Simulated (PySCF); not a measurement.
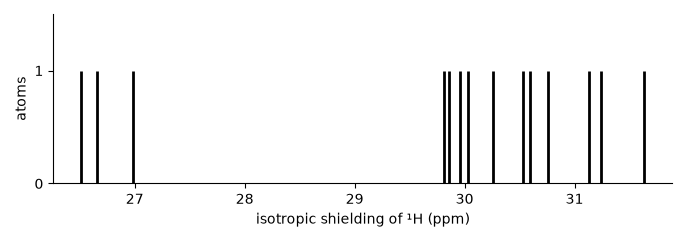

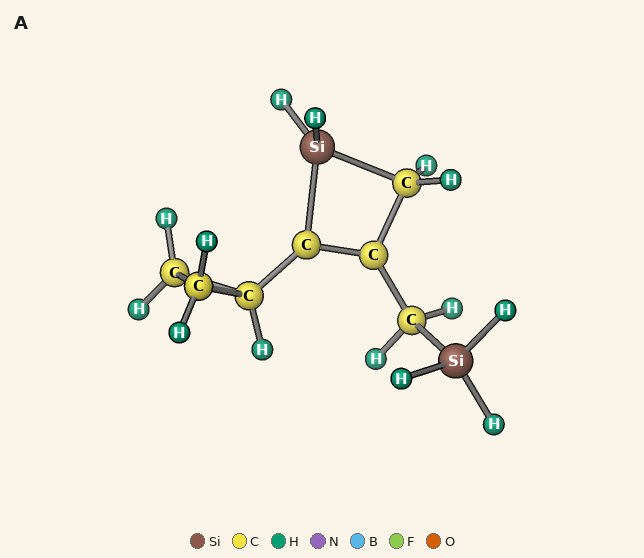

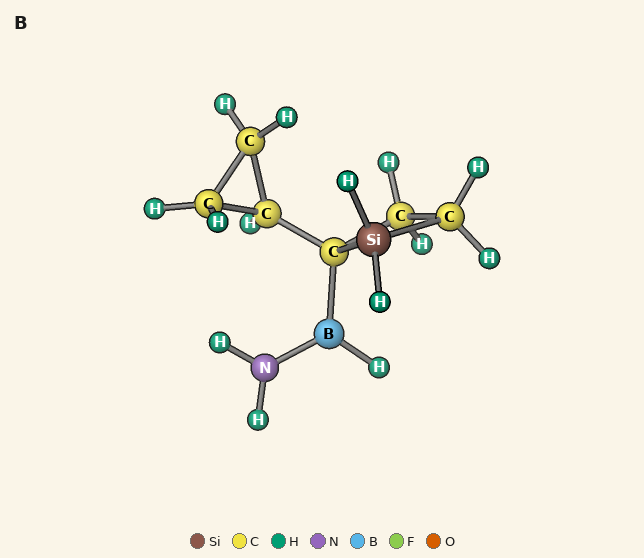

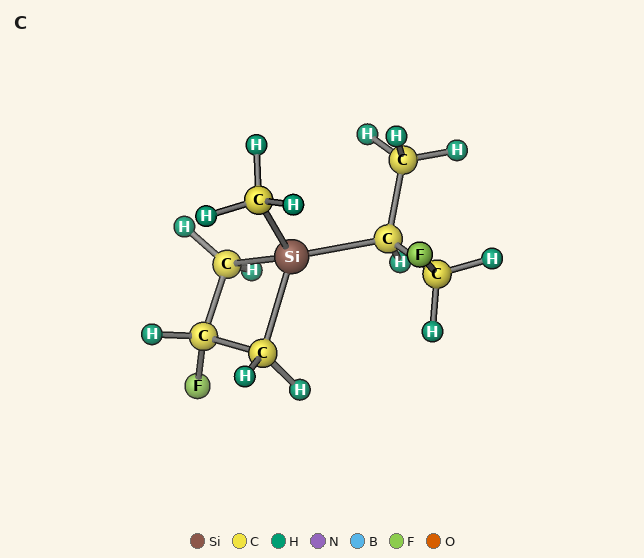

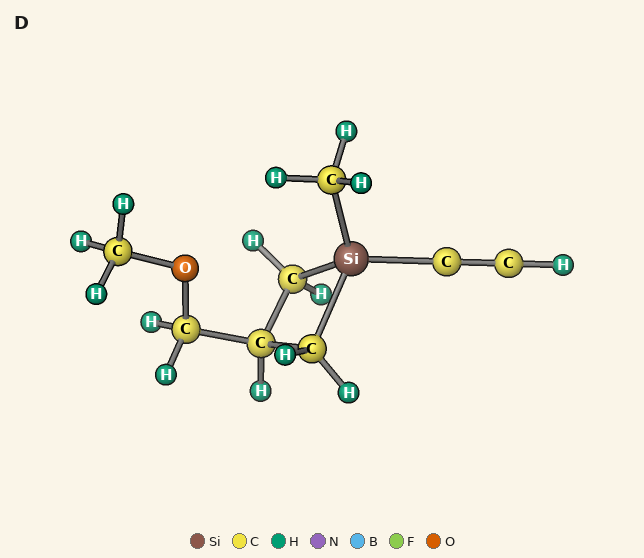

The sticks are computed shieldings of one of the molecules, for one fixed geometry (GFN2-xTB) with near-equal lines merged to their mean. Low shielding means a high chemical shift. Method: GIAO PBE0/pcSseg-1 NMR shielding, non-relativistic, gas phase (PySCF 2.14.0).

Question: Match the spectrum to a structure.

Answer: C, `C[C@@H](CF)[Si@]1(C)C[C@H](F)C1`. Its 14 H atoms give lines at 26.51, 26.65, 26.99, 29.81, 29.86, 29.96, 30.03, 30.25, 30.53, 30.59, 30.75, 31.13, 31.24, 31.63 ppm.

The geometry is semi-empirical. Around B, Si such bond lengths and angles can be off by a tenth of an ångström or more and by several degrees, and values that hang on the shape move with them.

Time and hardware: 4 timed runs behind this (PBE0/pcSseg-1 NMR shielding; inputs of 23 to 24 atoms) needed 1.8 to 3.1 min of wall time each, on one thread of Intel Xeon at 2.5 GHz or Intel Xeon at 2.7 GHz. The hosts were shared, so the times are rough.
